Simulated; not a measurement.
# Cu (simple hexagonal type): how the settings move a relaxation

Question: which choices in the input matter for Cu (simple hexagonal type)?

Computed with an electronic-structure code (reference: DFT, PBE, PAW with the program's default frozen-core files, scalar-relativistic, unless a step's input says otherwise).

**1. Starting point**

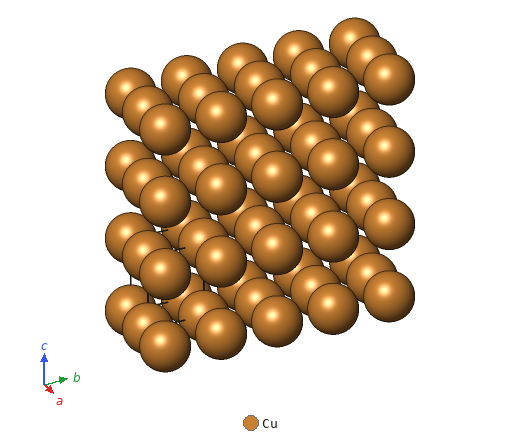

Start, viewed slightly off an axis; copper orange. 2×4×3 cells are drawn. Atoms on the faces are drawn again on the opposite ones.

As a file:

```xyz
1
Lattice="2.1895 0.0000 0.0000 -1.0947 1.8961 0.0000 0.0000 0.0000 2.1312" Properties=species:S:1:pos:R:3 pbc="T T T"
Cu    0.0000    0.0000    0.0000
```

**2. Baseline**

The input, input.yaml:

```yaml
crystal:
  lattice:
    - [2.1894510945, 0.0, 0.0]
    - [-1.0947255472, 1.8961202682, 0.0]
    - [0.0, 0.0, 2.1311600355]
  atoms:
    - { symbol: Cu, position: [0.0, 0.0, 0.0] }
kpoints:
  mp_grid: { grid: [17, 17, 16] }
scf:
  occupations: { method: fermi_dirac, width: 0.05 }
hamiltonian:
  xc: pbe
  pseudopotentials: { kind: paw }
output:
  forces: true
  stress: true
relax:
  f_tol: 0.005
  max_steps: 30
  cell: { stress_tol: 0.23, fix: [volume] }
```

Launch:

```bash
$ dft run input.yaml --threads 1 --pin off --max-ram 2048MiB --backend cpu --events-out ev --progress --plain --runs-dir out
```

From the output:

```text
[...]
Basis set: ecut = 420 eV, 163 PW (Γ), exchange–correlation on 30×30×30 points (8 copies of the dense FFT grid, shifted against one another)
[...]
k-points: 297 of 4624
[...]
SCF iter   1: F=—  HF=-6623.855682 eV  |F-HF|=—  |Δ(HF+E_count)|=         —  Δρ=5.94e-3  dr2=1.55e-3  ethr=1.77e-3  ⟨swp⟩=5.6  Hψ=21698  notcnv=0
preconditioner: auto → none  [insulator: Δε(μ)=0.160 eV  Ē_g=21.386 eV  σ=0.050 eV  W_gap=0.65  n_scr=2 (ndim 8)  ℏωp=41.4 eV  f_vac=0.000  D(μ)=0.12/eV (n_scr^D=0)  ε∞_Penn≈4.7]
SCF iter   2: F=—  HF=-6623.855648 eV  |F-HF|=—  |Δ(HF+E_count)|=   3.39e-5  Δρ=5.42e-3  dr2=1.12e-3  ethr=8.17e-6  ⟨swp⟩=2.2  Hψ=9540  notcnv=0  defer=82
[...]
relax step   1: F+E_penalty+E_count = -6623.85524323 eV  Δ(F+E_penalty+E_count) = +0.000e0 eV  max|allowed force component| = 0.000e0 eV/Å  Δτ_max = 0.0000 Å  P = +118.707 GPa  Ω = 8.847 Å³  fix = [volume]  reactions: volume +118.707 GPa  (6 SCF iters, dr2 thr
[...]
relax step   2: F+E_penalty+E_count = -6623.85893467 eV  Δ(F+E_penalty+E_count) = -3.691e-3 eV  max|allowed force component| = 0.000e0 eV/Å  Δτ_max = 0.0000 Å  P = +118.388 GPa  Ω = 8.847 Å³  energy of the carried Pulay correction = +6.788e-7 eV  fix = [volume
[...]
relax step   3: F+E_penalty+E_count = -6623.85962334 eV  Δ(F+E_penalty+E_count) = -6.887e-4 eV  max|allowed force component| = 0.000e0 eV/Å  Δτ_max = 0.0000 Å  P = +118.249 GPa  Ω = 8.847 Å³  energy of the carried Pulay correction = +1.128e-6 eV  fix = [volume
[...]
SCF iter   3: F=—  HF=-6623.859627 eV  |F-HF|=—  |Δ(HF+E_count)|=   1.84e-5  Δρ=5.03e-5  dr2=1.11e-7  ethr=1.14e-9  ⟨swp⟩=2.1  Hψ=5617  notcnv=0
SCF iter   4: F=-6623.859627 eV  HF=-6623.859627 eV  |F-HF|=2.09e-11  |Δ(HF+E_count)|=   3.01e-8  Δρ=1.09e-6  dr2=2.43e-11  ethr=1.11e-12  ⟨swp⟩=4.2  Hψ=18589  notcnv=0
[...]
relax step   4: F+E_penalty+E_count = -6623.85962655 eV  Δ(F+E_penalty+E_count) = -3.218e-6 eV  max|allowed force component| = 0.000e0 eV/Å  Δτ_max = 0.0000 Å  P = +118.251 GPa  Ω = 8.847 Å³  fix = [volume]  reactions: volume +118.251 GPa  stress off target by
[...]
SCF converged after 4 iterations
Free energy (F): -6623.859627 eV
[...]
E sigma→0 (E₀):  -6623.858967 eV
[...]
Fermi energy:    24.036796 eV
[...]
  P = ⅓ Tr σ = 118.2506 GPa (1182.506 kbar)
--- Relaxed structure (3 steps of the walk, 3 accepted, 1 SCFs on fresh bases) ---
[...]
```

Wall time 9.3 s (1 thread of Arm Neoverse V1, shared host); peak memory 0.31 GiB.

**3. Changing settings: eigensolver.kind davidson, dispersion d4, basis.precision f64**

Edit input.yaml of step 2 so:

```diff
@@ -11,2 +11,3 @@
   occupations: { method: fermi_dirac, width: 0.05 }
+  eigensolver: { kind: davidson }
 hamiltonian:
@@ -14,2 +15,3 @@
   pseudopotentials: { kind: paw }
+  dispersion: d4
 output:
@@ -21 +23,3 @@
   cell: { stress_tol: 0.23, fix: [volume] }
+basis:
+  precision: f64
```

Launch:

```bash
$ dft run input.yaml --threads 1 --pin off --max-ram 2048MiB --backend cpu --events-out ev --progress --plain --runs-dir out
```

Output:

```text
Engine: dft
Pseudopotentials: kind: paw
Pseudopotential: Cu, paw, valence charge 19, recommended cutoff 420 eV (normal)
Functional definition: PBE
  parameter kappa = 0.804
  parameter beta = 0.06672455060314922
  exchange = pbe_x(kappa = kappa, mu = beta*pi^2/3)
  correlation = pbe_c(beta = beta)
Crystal: 1 atoms, lattice volume = 8.847 Å³
Basis set: ecut = 420 eV, 163 PW (Γ), exchange–correlation on 30×30×30 points (8 copies of the dense FFT grid, shifted against one another)
Bands: 14, of which v1, the nominal top of the filled ones, is band 10 counted from 1 (9 counted from 0)
Symmetry: 24 space group operations
Space group: P6/mmm (ITA 191), of the structure as read, at distance tolerance 2.1e-5 Å
k-points: 297 of 4624
Non-local potential: Cu, projectors of the file, l = 0: 3, l = 1: 2, l = 2: 3, l = 3: 1
PAW form: soft (Blöchl's): semilocal exchange-correlation on the pseudo side does not see the compensation charge
PAW one-centre angular grid: Cu, 590 points (default); XC on 64 Gauss nodes
Initial density: superposition of atomic densities (neutral atoms: chi_scale 0, normalization atom), corrected by the library's trained network
Initial wavefunctions: pseudopotential atomic-orbital guess
Functional: x = pbe(κ = 0.804, μ = 0.2195149727645171), c = pbe(β = 0.06672455060314922)
SCF iter   1: F=—  HF=-6624.580400 eV  |F-HF|=—  |Δ(HF+E_count)|=         —  Δρ=5.61e-3  dr2=1.36e-3  ethr=1.77e-3  ⟨swp⟩=6.6  Hψ=17999  notcnv=0
preconditioner: auto → none  [insulator: Δε(μ)=0.160 eV  Ē_g=21.386 eV  σ=0.050 eV  W_gap=0.65  n_scr=2 (ndim 8)  ℏωp=41.4 eV  f_vac=0.000  D(μ)=0.12/eV (n_scr^D=0)  ε∞_Penn≈4.7]
SCF iter   2: F=—  HF=-6624.580254 eV  |F-HF|=—  |Δ(HF+E_count)|=   1.46e-4  Δρ=4.78e-3  dr2=8.47e-4  ethr=7.15e-6  ⟨swp⟩=3.2  Hψ=10312  notcnv=0  defer=9
SCF iter   3: F=—  HF=-6624.579956 eV  |F-HF|=—  |Δ(HF+E_count)|=   2.98e-4  Δρ=1.54e-3  dr2=8.72e-5  ethr=4.46e-6  ⟨swp⟩=3.0  Hψ=8835  notcnv=0  defer=2
iter 4 solved again at ethr=1.59e-8 eV; its pass at ethr=4.59e-7 eV (dr2=3.03e-6 eV) is discarded
SCF iter   4: F=—  HF=-6624.579937 eV  |F-HF|=—  |Δ(HF+E_count)|=   1.86e-5  Δρ=2.71e-4  dr2=2.56e-6  ethr=1.59e-8  ⟨swp⟩=3.1  Hψ=15457  notcnv=0  defer=2
eigensolver tolerance schedule: the retry pair's looser diagonalisation over-reported the residual by 0.18 of it (diagonalisation noise at 0.19 of the residual, at the tolerance the schedule requests for it); recorded, not acted on — ethr = c·dr2/N_el stays at c = 1.0e-1
iter 5 did not close the SCF: its close was put off for the readings that it lacked (scf_convergence_deferred on its scf_iter line)
SCF iter   5: F=-6624.579937 eV  HF=-6624.579937 eV  |F-HF|=6.09e-9  |Δ(HF+E_count)|=   5.03e-7  Δρ=2.96e-5  dr2=3.25e-8  ethr=1.35e-8  ⟨swp⟩=2.1  Hψ=7031  notcnv=0  defer=2
SCF iter   6: F=-6624.579937 eV  HF=-6624.579937 eV  |F-HF|=3.35e-10  |Δ(HF+E_count)|=   2.36e-8  Δρ=3.03e-6  dr2=2.40e-10  ethr=1.71e-10  ⟨swp⟩=4.0  Hψ=10458  notcnv=0  defer=1
SCF 1 converged in 6 iterations: F = -6624.579937 eV  dr2 = 2.40e-10
  Residual-converged pass: ⟨swp⟩=2.8  Hψ=7384  notcnv=0  max |occ|·‖R‖ = 6.6e-6 eV (tolerance 6.7e-6 eV)  dr2=2.33e-10  dr2_onsite=2.41e-9  max |Δocc| = 2.0e-11
relax step   1: F+E_penalty+E_count = -6624.57993741 eV  Δ(F+E_penalty+E_count) = +0.000e0 eV  max|allowed force component| = 0.000e0 eV/Å  Δτ_max = 0.0000 Å  P = +107.337 GPa  Ω = 8.847 Å³  fix = [volume]  reactions: volume +107.337 GPa  (6 SCF iters, dr2 threshold 1.00e-7 eV, accepted)
Initial density: handed on by an earlier stage of this run
Initial wavefunctions: those handed on with the density
iter 1 solved again at ethr=1.55e-7 eV; its pass at ethr=1.00e-1 eV (dr2=2.95e-5 eV) is discarded
SCF iter   1: F=—  HF=-6624.583608 eV  |F-HF|=—  |Δ(HF+E_count)|=         —  Δρ=7.14e-4  dr2=2.16e-5  ethr=1.55e-7  ⟨swp⟩=5.7  Hψ=26799  notcnv=0
preconditioner: auto → none  [metal: Δε(μ)=0.111 eV  Ē_g=21.357 eV  σ=0.050 eV  W_gap=0.48  n_scr=2 (ndim 8)  ℏωp=41.4 eV  f_vac=0.000  D(μ)=0.14/eV (n_scr^D=0)]
SCF iter   2: F=—  HF=-6624.583608 eV  |F-HF|=—  |Δ(HF+E_count)|=   1.29e-7  Δρ=3.17e-4  dr2=4.56e-6  ethr=1.14e-7  ⟨swp⟩=2.1  Hψ=7048  notcnv=0
SCF iter   3: F=—  HF=-6624.583609 eV  |F-HF|=—  |Δ(HF+E_count)|=   1.14e-6  Δρ=3.70e-4  dr2=5.84e-6  ethr=2.40e-8  ⟨swp⟩=3.1  Hψ=9018  notcnv=0
iter 4 solved again at ethr=4.26e-11 eV; its pass at ethr=2.40e-8 eV (dr2=8.09e-9 eV) is discarded
SCF iter   4: F=-6624.583608 eV  HF=-6624.583608 eV  |F-HF|=6.78e-9  |Δ(HF+E_count)|=   1.68e-6  Δρ=1.65e-5  dr2=9.81e-9  ethr=4.26e-11  ⟨swp⟩=4.0  Hψ=17722  notcnv=0
SCF 2 converged in 4 iterations: F = -6624.583608 eV  dr2 = 9.81e-9
  Residual-converged pass: ⟨swp⟩=2.2  Hψ=7007  notcnv=0  max |occ|·‖R‖ = 6.6e-6 eV (tolerance 6.7e-6 eV)  dr2=9.86e-9  dr2_onsite=6.70e-9  max |Δocc| = 2.8e-12
relax step   2: F+E_penalty+E_count = -6624.58360751 eV  Δ(F+E_penalty+E_count) = -3.670e-3 eV  max|allowed force component| = 0.000e0 eV/Å  Δτ_max = 0.0000 Å  P = +107.011 GPa  Ω = 8.847 Å³  energy of the carried Pulay correction = +6.767e-7 eV  fix = [volume]  reactions: volume +107.011 GPa  (4 SCF iters, dr2 threshold 1.00e-7 eV, accepted)
iter 1 solved again at ethr=7.89e-8 eV; its pass at ethr=1.00e-1 eV (dr2=1.50e-5 eV) is discarded
SCF iter   1: F=—  HF=-6624.584291 eV  |F-HF|=—  |Δ(HF+E_count)|=         —  Δρ=4.93e-4  dr2=9.32e-6  ethr=7.89e-8  ⟨swp⟩=5.6  Hψ=26527  notcnv=0
preconditioner: auto → none  [metal: Δε(μ)=0.079 eV  Ē_g=21.353 eV  σ=0.050 eV  W_gap=0.35  n_scr=2 (ndim 8)  ℏωp=41.4 eV  f_vac=0.000  D(μ)=0.15/eV (n_scr^D=0)]
SCF iter   2: F=—  HF=-6624.584294 eV  |F-HF|=—  |Δ(HF+E_count)|=   2.52e-6  Δρ=2.25e-4  dr2=2.18e-6  ethr=4.91e-8  ⟨swp⟩=2.5  Hψ=7193  notcnv=0
SCF iter   3: F=—  HF=-6624.584294 eV  |F-HF|=—  |Δ(HF+E_count)|=   3.22e-7  Δρ=2.38e-4  dr2=2.38e-6  ethr=1.15e-8  ⟨swp⟩=3.1  Hψ=8997  notcnv=0
iter 4 solved again at ethr=1.08e-11 eV; its pass at ethr=1.15e-8 eV (dr2=2.05e-9 eV) is discarded
SCF iter   4: F=-6624.584293 eV  HF=-6624.584293 eV  |F-HF|=3.98e-9  |Δ(HF+E_count)|=   5.92e-7  Δρ=9.45e-6  dr2=2.85e-9  ethr=1.08e-11  ⟨swp⟩=4.0  Hψ=18640  notcnv=0
SCF 3 converged in 4 iterations: F = -6624.584293 eV  dr2 = 2.85e-9
  Residual-converged pass: ⟨swp⟩=2.0  Hψ=6440  notcnv=0  max |occ|·‖R‖ = 6.6e-6 eV (tolerance 6.7e-6 eV)  dr2=2.86e-9  dr2_onsite=3.29e-9  max |Δocc| = 1.1e-12
relax step   3: F+E_penalty+E_count = -6624.58429331 eV  Δ(F+E_penalty+E_count) = -6.858e-4 eV  max|allowed force component| = 0.000e0 eV/Å  Δτ_max = 0.0000 Å  P = +106.867 GPa  Ω = 8.847 Å³  energy of the carried Pulay correction = +1.125e-6 eV  fix = [volume]  reactions: volume +106.867 GPa  (4 SCF iters, dr2 threshold 1.00e-7 eV, accepted)
Initial wavefunctions: pseudopotential atomic-orbital guess (no wavefunctions were taken with the density)
iter 1 solved again at ethr=1.34e-7 eV; its pass at ethr=1.00e-1 eV (dr2=2.55e-5 eV) is discarded
SCF iter   1: F=—  HF=-6624.584220 eV  |F-HF|=—  |Δ(HF+E_count)|=         —  Δρ=6.79e-4  dr2=8.46e-7  ethr=1.34e-7  ⟨swp⟩=7.2  Hψ=33964  notcnv=0
preconditioner: auto → none  [metal: Δε(μ)=0.080 eV  Ē_g=21.353 eV  σ=0.050 eV  W_gap=0.35  n_scr=2 (ndim 8)  ℏωp=41.4 eV  f_vac=0.000  D(μ)=0.15/eV (n_scr^D=0)]
SCF iter   2: F=—  HF=-6624.584277 eV  |F-HF|=—  |Δ(HF+E_count)|=   5.72e-5  Δρ=3.39e-4  dr2=2.14e-7  ethr=4.45e-9  ⟨swp⟩=2.1  Hψ=7031  notcnv=0
SCF iter   3: F=—  HF=-6624.584296 eV  |F-HF|=—  |Δ(HF+E_count)|=   1.83e-5  Δρ=2.85e-5  dr2=3.62e-8  ethr=1.12e-9  ⟨swp⟩=2.1  Hψ=7032  notcnv=0
iter 4 solved again at ethr=1.00e-12 eV; its pass at ethr=1.91e-10 eV (dr2=2.07e-11 eV) is discarded
SCF iter   4: F=-6624.584296 eV  HF=-6624.584296 eV  |F-HF|=1.09e-11  |Δ(HF+E_count)|=   1.20e-8  Δρ=1.13e-6  dr2=2.61e-11  ethr=1.00e-12  ⟨swp⟩=3.3  Hψ=17241  notcnv=0
SCF 4 converged in 4 iterations: F = -6624.584296 eV  dr2 = 2.61e-11
  Residual-converged pass: ⟨swp⟩=3.0  Hψ=8934  notcnv=0  max |occ|·‖R‖ = 3.0e-7 eV (tolerance 3.1e-7 eV)  dr2=2.57e-11  dr2_onsite=8.30e-11  max |Δocc| = 6.7e-13
relax step   4: F+E_penalty+E_count = -6624.58429550 eV  Δ(F+E_penalty+E_count) = -2.191e-6 eV  max|allowed force component| = 0.000e0 eV/Å  Δτ_max = 0.0000 Å  P = +106.869 GPa  Ω = 8.847 Å³  fix = [volume]  reactions: volume +106.869 GPa  stress off target by 5.82e-2 GPa on what of the cell is left free  SCF on the basis re-selected at this cell (its energy is not comparable with the rows above)  (4 SCF iters)
basis re-selected at this cell: Δ(F+E_penalty+E_count) = -2.191e-6 eV, ΔP = +0.001 GPa vs the last step (what re-selecting the basis moved, of the pressure what is left beyond the Pulay correction that the steps carried, after the strain that the cell walked since its last selection, with what the two solves' SCF thresholds leave and, on support functions, any second-order correction that the steps lacked; it is no measure of the basis error at this ecutwfc). This SCF's stress stands 5.82e-2 GPa from its target on what of the cell is left free (relax.cell.stress_tol is 2.30e-1 GPa) and its largest allowed force component is 0.00e0 eV/Å (relax.f_tol is 5.00e-3 eV/Å): within both
SCF converged after 4 iterations
Free energy (F): -6624.584296 eV
Harris-Foulkes:  -6624.584296 eV  (|F-HF|=1.09e-11)
Internal energy: -6624.582977 eV  (E = F + TS)
E sigma→0 (E₀):  -6624.583636 eV
Entropy (-TS):   -0.001318 eV (-1.318 meV/atom)
Fermi energy:    24.036813 eV
--- Per-component energies (eV) ---
  E_band       = -240.899362
  E_kinetic    = 306.234469
  E_local      = -3577.557768  (includes V_loc(G=0)·N_el)
  E_nonlocal   = 391.494943
  E_hartree    = 1604.542625
  E_xc         = -92.537425
  E_vxc        = -119.643465  (∫ρ·V_xc dr)
  E_paw        = -1662.350500  (= ΣΔE_a)
  E_vpaw       = -450.512848  (= ΣTr[D̂ρ^β])
  E_aug_tail   = 0.000306  (compensation charges beyond the density's cutoff)
  E_ewald      = -3593.684959
  E_disp       = -0.724670  (pairwise vdW)
  E_smearing   = -0.001318  (= −TS)
  E_closure    = 0.000000  (closes the sum)
  Σ components = -6624.584296   (vs F -6624.584296, Δ=0.00e0)
--- Forces (eV/Å), atoms counted from 1 ---
  atom   1  Cu     0.00000000    -0.00000000     0.00000000
  max |Σ_I F_I| component: 8.22e-32 eV/Å
--- Stress (GPa, compression-positive) ---
      106.839687       0.000000      -0.000000
        0.000000     106.839687       0.000000
        0.000000       0.000000     106.926975
  P = ⅓ Tr σ = 106.8688 GPa (1068.688 kbar)
--- Relaxed structure (3 steps of the walk, 3 accepted, 1 SCFs on fresh bases) ---
  F+E_penalty+E_count = -6624.58429550 eV   max|allowed force component| = 0.000e0 eV/Å   (the final SCF, on the basis selected at the relaxed cell)
  cell:  # Å, volume = 8.8474 Å³
    - [2.1998876959350655, -2.9005084497683954e-11, -3.907658417875196e-33]
    - [-1.0999438479424135, 1.9051586301670858, 3.8665991640742186e-33]
    - [-3.803622503090447e-33, 2.149873588703297e-33, 2.11098690754658]
  atoms:
    - { symbol: Cu, position: [0.0, 0.0, 0.0] }
```

It took 12 s on 1 thread of Arm Neoverse V1, shared host; peak memory 0.3 GiB.

The energy moves by -724.7 meV/atom, nearly all of it the dispersion term itself (-724.7 meV/atom); that offset belongs to the model and is no gain or loss of stability; the pressure goes from 118.3 to 106.9 GPa.

**4. Side by side**

| run | ending | energy change | pressure (GPa) | gap (eV) | force (eV/Å) | cycles | time |
| --- | --- | --- | --- | --- | --- | --- | --- |
| reference | converged | 0 | 118.3 | 0.00 | 0.00 | 18 | 9.3 s |
| 1: eigensolver.kind davidson, dispersion d4, basis.precision f64 | converged | -724.7 meV/atom (with the dispersion term) | 106.9 | 0.00 | 0.00 | 18 | 12 s |

What this shows: The energy moves by -724.7 meV/atom, nearly all of it the dispersion term itself (-724.7 meV/atom); that offset belongs to the model and is no gain or loss of stability; the pressure goes from 118.3 to 106.9 GPa. The cell is not at rest: the sound run finds 118 GPa, so these are no properties of the crystal at its own volume. 
